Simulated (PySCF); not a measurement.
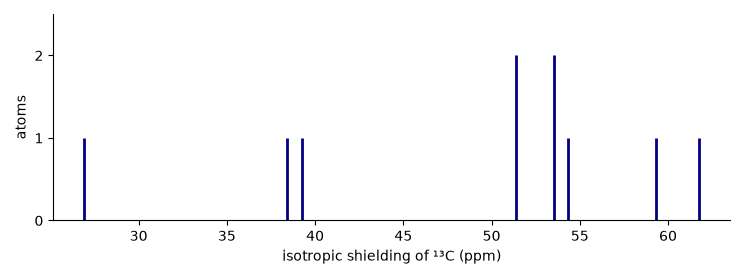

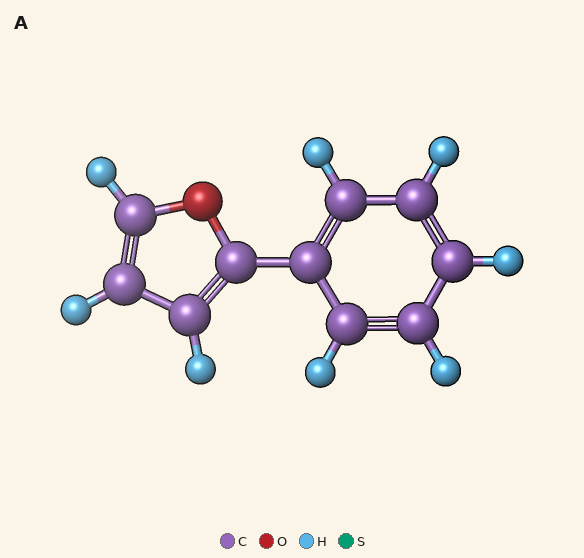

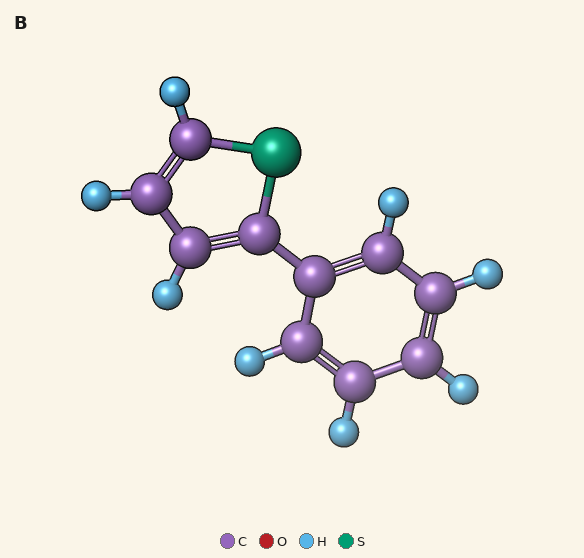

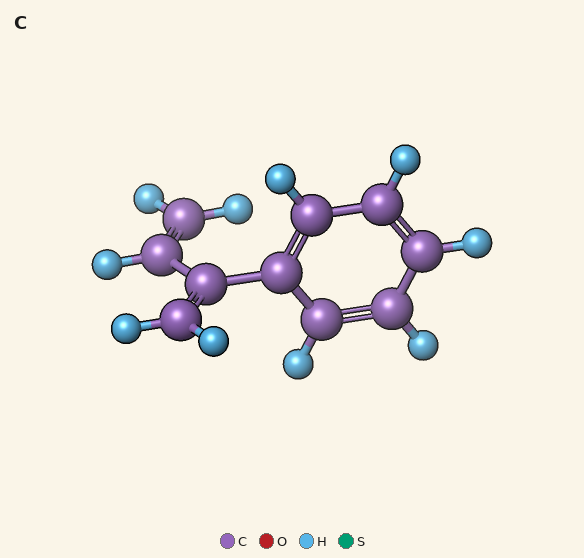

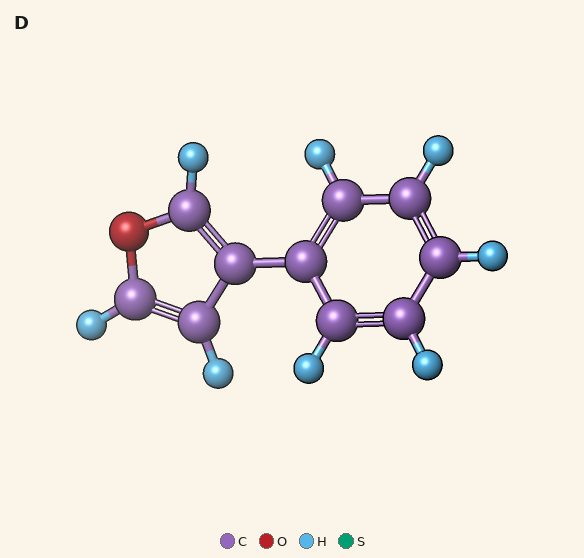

The sticks are computed shieldings of one of the molecules, for one fixed geometry (GFN2-xTB) with near-equal lines merged to their mean. Low shielding means a high chemical shift. Method: GIAO PBE0/pcSseg-1 NMR shielding, non-relativistic, gas phase (PySCF 2.14.0).

**Match the spectrum to a structure.**

C, `C=CC(=C)c1ccccc1`. Its 10 C atoms give lines at 26.9, 38.4, 39.2, 51.4 (2 atoms), 53.5 (2 atoms), 54.3, 59.3, 61.8 ppm.

Run times: 4 timed runs behind this (PBE0/pcSseg-1 NMR shielding; inputs of 19 to 20 atoms) needed 46 to 54 s of wall time each, on one thread (processor not recorded).
